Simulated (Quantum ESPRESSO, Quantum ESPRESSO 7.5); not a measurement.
# 2H-MoSSe, 1 layer against a metal electrode: a series in the charge of the slab

Aim: how the results for 2H-MoSSe, 1 layer against a metal electrode change with the charge of the slab.

Main program and level: Quantum ESPRESSO 7.5; plane-wave DFT, PBE, GBRV ultrasoft pseudopotentials (geometry by pw.x at PBE-D3(BJ), GBRV ultrasoft).

## (1) Set-up

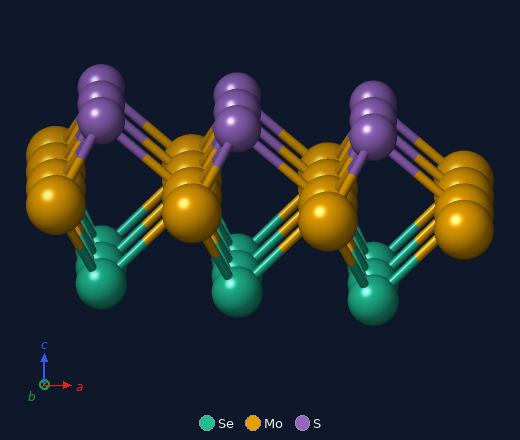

Start, viewed nearly edge on; selenium teal, molybdenum orange, sulfur purple. 3×3×1 cells are drawn. Bonds to atoms that aren't drawn are left out. Some periodic images of atoms are drawn too.

The cell holds 3 atoms: 1 Se, 1 Mo and 1 S. Cell: a = 3.250 Å, b = 3.250 Å, c = 19.393 Å, α = 90.0°, β = 90.0°, γ = 120.0°. It derives from MoSSe. Vacuum lies along c.

Set-up: The slab is relaxed neutral under PBE-D3(BJ), then held. ESM with bc3: vacuum below and a metal electrode about 6 Å above the top atoms. Fermi-Dirac smearing of 0.004 Ry and a dense mesh. Charges are set per cell from the starting area.

Members 2, 3, 4.5, 6, 7 and 8 took the same steps and show in the table alone.

This sheet is a model structure: its symmetry is held, and its stability is not tested here.

## (2) Variable-cell relaxation of the reference

What the set-up leaves free in this member is relaxed.

The input, ref.relax.in:

```
&control
  prefix = 'ref.relax'
  outdir = './out'
  pseudo_dir = './pseudo'
  nstep = 80
  forc_conv_thr = 0.0004
  calculation = 'vc-relax'
  etot_conv_thr = 1e-06
/
&system
  ibrav = 0
  nat = 3
  ntyp = 3
  ecutwfc = 50
  ecutrho = 250
  vdw_corr = 'grimme-d3'
  dftd3_version = 4
  occupations = 'smearing'
  smearing = 'fd'
  degauss = 0.004
/
&electrons
  conv_thr = 1e-09
  mixing_beta = 0.4
  electron_maxstep = 120
  mixing_mode = 'plain'
/
&ions
/
&cell
  cell_dofree = '2Dxy'
  press_conv_thr = 0.3
/
ATOMIC_SPECIES
  Se  78.9710  se_pbe_v1.uspp.F.UPF
  Mo  95.9500  mo_pbe_v1.uspp.F.UPF
  S   32.0600  s_pbe_v1.4.uspp.F.UPF
CELL_PARAMETERS angstrom
  3.25000000000000 0.00000000000000 0.00000000000000
  -1.62500000000000 2.81458256229943 0.00000000000000
  0.00000000000000 0.00000000000000 19.39307137824131
ATOMIC_POSITIONS crystal
  Se  0.333333333300 0.666666666700 0.412518463113
  Mo  0.000000000000 0.000000000000 0.505769574858
  S   0.333333333300 0.666666666700 0.587481536887
K_POINTS automatic
  12 12 1 0 0 0
```

The run is started by

```sh
$ OMP_NUM_THREADS=1 mpirun -n 4 pw.x -nk 4 -in ref.relax.in > ref.relax.out
```

Log:

```text
Program PWSCF v.7.5 starts
[citation notice left out]

     Parallel version (MPI & OpenMP), running on       4 processor cores
     Number of MPI processes:                 4
     Threads/MPI process:                     1

     MPI processes distributed on     1 nodes
[...]
Current dimensions of program PWSCF are:
     Max number of different atomic species (ntypx) = 10
     Max number of k-points (npk) =  40000
     Max angular momentum in pseudopotentials (lmaxx) =  4
     Message from routine setup:
     using ibrav=0 with symmetry is DISCOURAGED, use correct ibrav instead

     K-points division:     npool     =       4
     Subspace diagonalization in iterative solution of the eigenvalue problem:
     a serial algorithm will be used

     G-vector sticks info
     --------------------
     sticks:   dense  smooth     PW     G-vecs:    dense   smooth      PW
     Sum         649     511    163                79937    57123    9385

     Using Slab Decomposition

     bravais-lattice index     =            0
     lattice parameter (alat)  =       6.1416  a.u.
     unit-cell volume          =    1197.1279 (a.u.)^3
     number of atoms/cell      =            3
     number of atomic types    =            3
     number of electrons       =        26.00
     number of Kohn-Sham states=           17
     kinetic-energy cutoff     =      50.0000  Ry
     charge density cutoff     =     250.0000  Ry
     scf convergence threshold =      1.0E-09
     mixing beta               =       0.4000
     number of iterations used =            8  plain     mixing
     energy convergence thresh.=      1.0E-06
     force convergence thresh. =      4.0E-04
     press convergence thresh. =      3.0E-01
     Exchange-correlation=  SLA  PW   PBX  PBC
                           (   1   4   3   4   0   0   0)
     nstep                     =           80

     celldm(1)=   6.141610  celldm(2)=   0.000000  celldm(3)=   0.000000
     celldm(4)=   0.000000  celldm(5)=   0.000000  celldm(6)=   0.000000

     crystal axes: (cart. coord. in units of alat)
               a(1) = (   1.000000   0.000000   0.000000 )
               a(2) = (  -0.500000   0.866025   0.000000 )
               a(3) = (   0.000000   0.000000   5.967099 )

     reciprocal axes: (cart. coord. in units 2 pi/alat)
               b(1) = (  1.000000  0.577350 -0.000000 )
               b(2) = (  0.000000  1.154701  0.000000 )
               b(3) = (  0.000000 -0.000000  0.167586 )

     PseudoPot. # 1 for Se read from file:
     ./pseudo/se_pbe_v1.uspp.F.UPF
     Pseudo is Ultrasoft + core correction, Zval =  6.0
     Generated by new atomic code, or converted to UPF format
     Using radial grid of  877 points,  6 beta functions with:
                l(1) =   0
                l(2) =   0
                l(3) =   1
                l(4) =   1
                l(5) =   2
                l(6) =   2
     Q(r) pseudized with  8 coefficients,  rinner =    1.300   1.300   1.300
                                                       1.300   1.300

     PseudoPot. # 2 for Mo read from file:
     ./pseudo/mo_pbe_v1.uspp.F.UPF
     Pseudo is Ultrasoft + core correction, Zval = 14.0
     Generated by new atomic code, or converted to UPF format
     Using radial grid of  889 points,  6 beta functions with:
                l(1) =   0
                l(2) =   0
                l(3) =   1
                l(4) =   1
                l(5) =   2
                l(6) =   2
     Q(r) pseudized with  6 coefficients,  rinner =    1.000   1.000   1.000
                                                       1.000   1.000

     PseudoPot. # 3 for S  read from file:
     ./pseudo/s_pbe_v1.4.uspp.F.UPF
     Pseudo is Ultrasoft + core correction, Zval =  6.0
     Generated by new atomic code, or converted to UPF format
     Using radial grid of  907 points,  6 beta functions with:
                l(1) =   0
                l(2) =   0
                l(3) =   1
                l(4) =   1
                l(5) =   2
                l(6) =   2
     Q(r) pseudized with  8 coefficients,  rinner =    1.300   1.300   1.300
                                                       1.300   1.300

     atomic species   valence    mass     pseudopotential
     Se                6.00    78.97100     Se( 1.00)
     Mo               14.00    95.95000     Mo( 1.00)
     S                 6.00    32.06000     S ( 1.00)

      6 Sym. Ops. (no inversion) found

   Cartesian axes

     site n.     atom                  positions (alat units)
         1        Se     tau(   1) = (  -0.0000000   0.5773503   2.4615385  )
         2        Mo     tau(   2) = (   0.0000000   0.0000000   3.0179771  )
         3        S      tau(   3) = (  -0.0000000   0.5773503   3.5055604  )

     --------------------------------------------
     DFT-D3 Dispersion Correction (3-body terms):
     --------------------------------------------
       Reference C6 values for interpolation:

         atom   Coordination number   C6
         S          0.000           268.01
         S          0.995           261.99
         S          1.990           251.62
         Se         0.000           427.35
         Se         0.990           427.57
         Se         1.981           421.05
         Mo         0.000          1691.79
         Mo         1.942          1004.01
         Mo        11.056           674.22

       Values used:

         atom   Coordination number  R0_AB[au]  C6      C8
         Se         4.065            3.332    421.05  29958.36
         Mo         9.346            3.547    674.22  77634.20
         S          3.468            3.128    251.62  12327.25

         Molecular C6 ( Ry / a.u.^6 ) =      3883.02

     number of k points=    19  Fermi-Dirac smearing, width (Ry)=  0.0040
                       cart. coord. in units 2pi/alat
        k(    1) = (   0.0000000   0.0000000   0.0000000), wk =   0.0138889
        k(    2) = (   0.0000000   0.0962250   0.0000000), wk =   0.0833333
        k(    3) = (   0.0000000   0.1924501   0.0000000), wk =   0.0833333
        k(    4) = (   0.0000000   0.2886751   0.0000000), wk =   0.0833333
        k(    5) = (   0.0000000   0.3849002   0.0000000), wk =   0.0833333
        k(    6) = (   0.0000000   0.4811252   0.0000000), wk =   0.0833333
        k(    7) = (   0.0000000  -0.5773503   0.0000000), wk =   0.0416667
        k(    8) = (   0.0833333   0.1443376   0.0000000), wk =   0.0833333
        k(    9) = (   0.0833333   0.2405626   0.0000000), wk =   0.1666667
        k(   10) = (   0.0833333   0.3367877   0.0000000), wk =   0.1666667
[...]
ethr =  1.00E-06,  avg # of iterations =  8.6

     negative rho (up, down):  2.390E-03 0.000E+00

     total cpu time spent up to now is       37.1 secs

     total energy              =    -207.28311420 Ry
     estimated scf accuracy    <       0.00080388 Ry

[...]
iteration #  9     ecut=    50.00 Ry     beta= 0.40
[...]
negative rho (up, down):  2.376E-03 0.000E+00

[...]
End of self-consistent calculation

[...]
the Fermi energy is     0.3807 ev

!    total energy              =    -207.28343124 Ry
     estimated scf accuracy    <          3.0E-10 Ry
     smearing contrib. (-TS)   =      -0.00000000 Ry
     internal energy E=F+TS    =    -207.28343124 Ry

     The total energy is F=E-TS. E is the sum of the following terms:
     one-electron contribution =   -1019.53402589 Ry
     hartree contribution      =     510.79212688 Ry
     xc contribution           =     -57.53870766 Ry
     ewald contribution        =     359.06899062 Ry
     DFT-D3 Dispersion         =      -0.07181519 Ry

     convergence has been achieved in   9 iterations

     negative rho (up, down):  2.376E-03 0.000E+00

     Forces acting on atoms (cartesian axes, Ry/au):

     atom    1 type  1   force =     0.00000000    0.00000000    0.01282936
     atom    2 type  2   force =     0.00000000    0.00000000    0.00070214
     atom    3 type  3   force =     0.00000000    0.00000000   -0.01353150

     Total force =     0.018660     Total SCF correction =     0.000048

     Computing stress (Cartesian axis) and pressure

     negative rho (up, down):  2.376E-03 0.000E+00
          total   stress  (Ry/bohr**3)                   (kbar)     P=       -7.05
  -0.00003692   0.00000000   0.00000000           -5.43        0.00        0.00
  -0.00000000  -0.00003692   0.00000000           -0.00       -5.43        0.00
  -0.00000000   0.00000000  -0.00006984           -0.00        0.00      -10.27

     Energy error            =      3.6E-03 Ry
     Gradient error          =      1.4E-02 Ry/Bohr
     Cell gradient error     =      5.4E+00 kbar

     number of scf cycles    =   3
     number of bfgs steps    =   2

     enthalpy           old  =    -207.2797924661 Ry
     enthalpy           new  =    -207.2834312385 Ry

     CASE: enthalpy          _new < enthalpy          _old

     new trust radius        =       0.0364845726 bohr
     new conv_thr            =       0.0000000003 Ry

     new unit-cell volume =   1173.09817 a.u.^3 (   173.83521 Ang^3 )
     density =      1.97716 g/cm^3

CELL_PARAMETERS (angstrom)
   3.217216333   0.000000000   0.000000000
  -1.608608167   2.786191074   0.000000000
   0.000000000   0.000000000  19.393071378

ATOMIC_POSITIONS (crystal)
Se               0.3333333333        0.6666666667        0.4169655255
Mo               0.0000000000        0.0000000000        0.5049013956
S                0.3333333333        0.6666666667        0.5839026538

[...]
NEW-OLD atomic charge density approx. for the potential
     New effective cutoffs (rho, wfc):  254.98   51.01

     negative rho (up, down):  2.340E-03 0.000E+00

     total cpu time spent up to now is       49.2 secs

     per-process dynamical memory:    80.7 Mb

[...]
!    total energy              =    -207.28396400 Ry
[...]
Total force =     0.002620     Total SCF correction =     0.000034
[...]
number of bfgs steps    =   3
[...]
new trust radius        =       0.0035864965 bohr
[...]
!    total energy              =    -207.28396978 Ry
[...]
Total force =     0.000272     Total SCF correction =     0.000034
[...]
number of bfgs steps    =   4
[...]
new trust radius        =       0.0002415984 bohr
[...]
!    total energy              =    -207.28396989 Ry
[...]
Total force =     0.000079     Total SCF correction =     0.000002
[...]
Self-consistent Calculation

     iteration #  1     ecut=    50.00 Ry     beta= 0.40
     Davidson diagonalization with overlap
     ethr =  1.00E-06,  avg # of iterations = 13.3

     negative rho (up, down):  2.563E-03 0.000E+00

     total cpu time spent up to now is       93.0 secs

     total energy              =    -207.20893450 Ry
     estimated scf accuracy    <       0.21516029 Ry

[...]
iteration # 14     ecut=    50.00 Ry     beta= 0.40
[...]
negative rho (up, down):  2.545E-03 0.000E+00

[...]
End of self-consistent calculation

          k = 0.0000 0.0000 0.0000 (  6947 PWs)   bands (ev):

   -61.2335 -35.3921 -35.1738 -35.1738 -14.7121 -13.4058  -5.9611  -2.8437
    -2.8437  -2.4013  -1.5598  -1.5598  -0.4989   2.4704   2.4704   2.8142
     2.8142

          k =-0.0000 0.0972 0.0000 (  6956 PWs)   bands (ev):

   -61.2313 -35.3875 -35.1966 -35.1790 -14.6107 -13.3554  -5.8417  -3.1257
    -2.7642  -2.5908  -1.6972  -1.4957  -0.5252   2.2875   2.4040   2.5523
     2.7556

          k =-0.0000 0.1944 0.0000 (  6964 PWs)   bands (ev):

   -61.2254 -35.3750 -35.2582 -35.1931 -14.3207 -13.2120  -5.5315  -3.6968
    -3.1101  -2.6268  -1.9269  -1.5582  -0.7096   1.7363   2.2037   2.3035
     3.0467

          k =-0.0000 0.2916 0.0000 (  7018 PWs)   bands (ev):

   -61.2173 -35.3580 -35.3414 -35.2124 -13.8861 -13.0009  -5.2613  -4.2189
    -3.8055  -2.7796  -1.8574  -1.7967  -1.1010   1.5164   1.9795   2.4632
     3.4080

          k =-0.0000 0.3888 0.0000 (  7024 PWs)   bands (ev):

   -61.2092 -35.4236 -35.3408 -35.2315 -13.3901 -12.7670  -5.5118  -4.5978
    -4.2507  -3.0814  -2.1436  -1.4509  -1.3460   1.6799   1.7828   2.9055
     3.6632

          k =-0.0000 0.4860 0.0000 (  7052 PWs)   bands (ev):

   -61.2032 -35.4830 -35.3282 -35.2455 -12.9711 -12.5748  -5.9919  -5.0902
    -4.2998  -3.3006  -2.3003  -1.2053  -1.1891   1.7479   1.9865   3.2326
     3.7959

[...]
the Fermi energy is     0.4095 ev

!    total energy              =    -207.28395634 Ry
     estimated scf accuracy    <          2.6E-12 Ry
     smearing contrib. (-TS)   =      -0.00000000 Ry
     internal energy E=F+TS    =    -207.28395634 Ry

     The total energy is F=E-TS. E is the sum of the following terms:
     one-electron contribution =   -1028.32903768 Ry
     hartree contribution      =     515.20464040 Ry
     xc contribution           =     -57.57647835 Ry
     ewald contribution        =     363.48937696 Ry
     DFT-D3 Dispersion         =      -0.07245767 Ry

     convergence has been achieved in  14 iterations

     negative rho (up, down):  2.545E-03 0.000E+00

     Forces acting on atoms (cartesian axes, Ry/au):

     atom    1 type  1   force =     0.00000000   -0.00000000   -0.00004601
     atom    2 type  2   force =    -0.00000000    0.00000000   -0.00000701
     atom    3 type  3   force =    -0.00000000    0.00000000    0.00005303

     Total force =     0.000071     Total SCF correction =     0.000003

     Computing stress (Cartesian axis) and pressure

     negative rho (up, down):  2.545E-03 0.000E+00
          total   stress  (Ry/bohr**3)                   (kbar)     P=       -0.13
  -0.00000097   0.00000000   0.00000000           -0.14        0.00        0.00
  -0.00000000  -0.00000097  -0.00000000           -0.00       -0.14       -0.00
  -0.00000000   0.00000000  -0.00000064           -0.00        0.00       -0.09

[...]
=------------------------------------------------------------------------------=
   JOB DONE.
=------------------------------------------------------------------------------=
[...]
```

Run time: 1.9 min. Hardware: 4 MPI ranks of Arm Neoverse V2, shared host; peak memory 0.67 GiB.

Relaxation path:

| step | energy less that of the first step (eV) | largest force (eV/Å) | volume (Å³) |
| --- | --- | --- | --- |
| 1 | 0.0000 | 1.5487 | 177.40 |
| 2 | -0.0795 | 0.9973 | 176.14 |
| 3 | -0.1290 | 0.3479 | 174.70 |
| 4 | -0.1362 | 0.0504 | 173.84 |
| 5 | -0.1363 | 0.0056 | 173.89 |
| 6 | -0.1363 | 0.0015 | 173.88 |
| 7 | -0.1361 | 0.0014 | 173.88 |

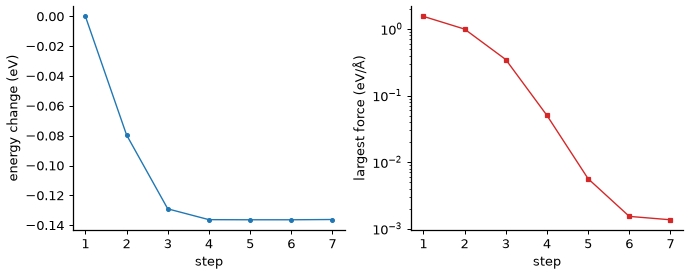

Energy and largest force along the relaxation.

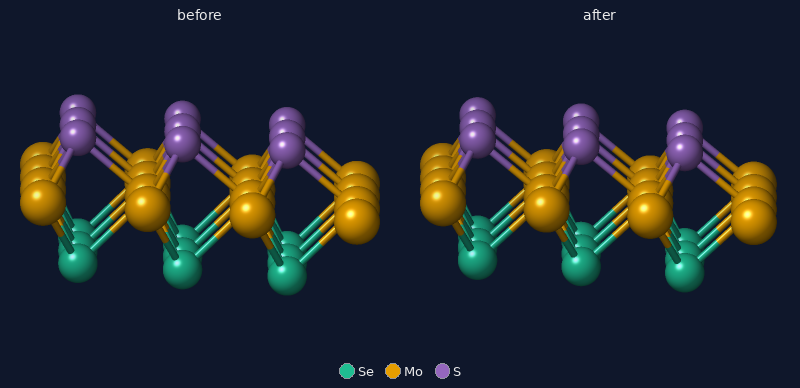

The structure before and after the relaxation, drawn at the same scale. Bonds to atoms that aren't drawn are left out.

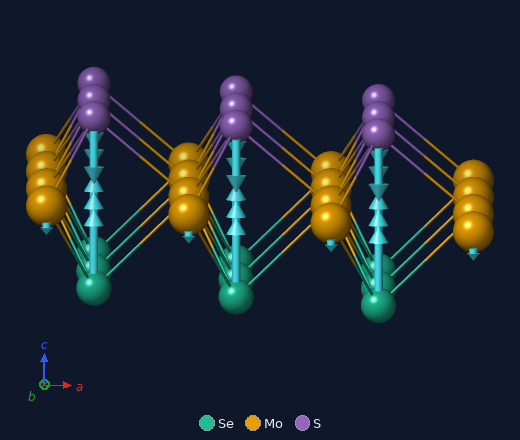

Displacements in the relaxation, exaggerated, measured against the changing cell; the longest in the cell stands for 0.08 Å. Bonds to atoms that aren't drawn are left out. 3×3×1 cells are drawn. Some periodic images of atoms are drawn too.

| cell as run | before | after | change |
| --- | --- | --- | --- |
| a (Å) | 3.250 | 3.218 | -1.0 % |
| b (Å) | 3.250 | 3.218 | -1.0 % |

The atoms that moved most (Å, along periodic axes as changes of fractional coordinates times the final cell, across vacuum about the mean position):

| atom | dx | dy | dz | length |
| --- | --- | --- | --- | --- |
| Se1 | 0.000 | 0.000 | 0.084 | 0.084 |
| S3 | 0.000 | 0.000 | -0.069 | 0.069 |
| Mo2 | 0.000 | 0.000 | -0.016 | 0.016 |

Final coordinates:

```cif
data_structure
_symmetry_space_group_name_H-M 'P 1'
_symmetry_Int_Tables_number 1
_cell_length_a 3.2176
_cell_length_b 3.2176
_cell_length_c 19.3931
_cell_angle_alpha 90.000
_cell_angle_beta 90.000
_cell_angle_gamma 120.000
_cell_volume 173.88
loop_
_atom_site_label
_atom_site_type_symbol
_atom_site_fract_x
_atom_site_fract_y
_atom_site_fract_z
_atom_site_occupancy
Se1 Se 0.33333 0.66667 0.41686 1
Mo2 Mo 0.00000 0.00000 0.50496 1
S3 S 0.33333 0.66667 0.58395 1
```

 The last row is no step: it is a fresh SCF in the final cell with a new plane-wave basis, +0 meV from the row before.

Numbers from this step:

| Quantity | Value |
| --- | --- |
| free energy | -2820.2419 eV |
| Fermi energy | 0.4095 eV |

(Continued in part 2 of 2.)

[Logs are printed without paths, hosts, clocks, repeated set-up lines and the standing remarks that a program may print on its own settings, such as how far it seeks lower states.]

[Hosts, paths, dates, database ids (printed as entryN), source tags and the programs' standing remarks are cut or masked in the printed files.]

[Maps of the electrostatic potential energy from the unnamed code leave out the sawtooth potential of an applied field or a dipole correction, so their vacuum need not be flat; planar profiles and work functions include it.]
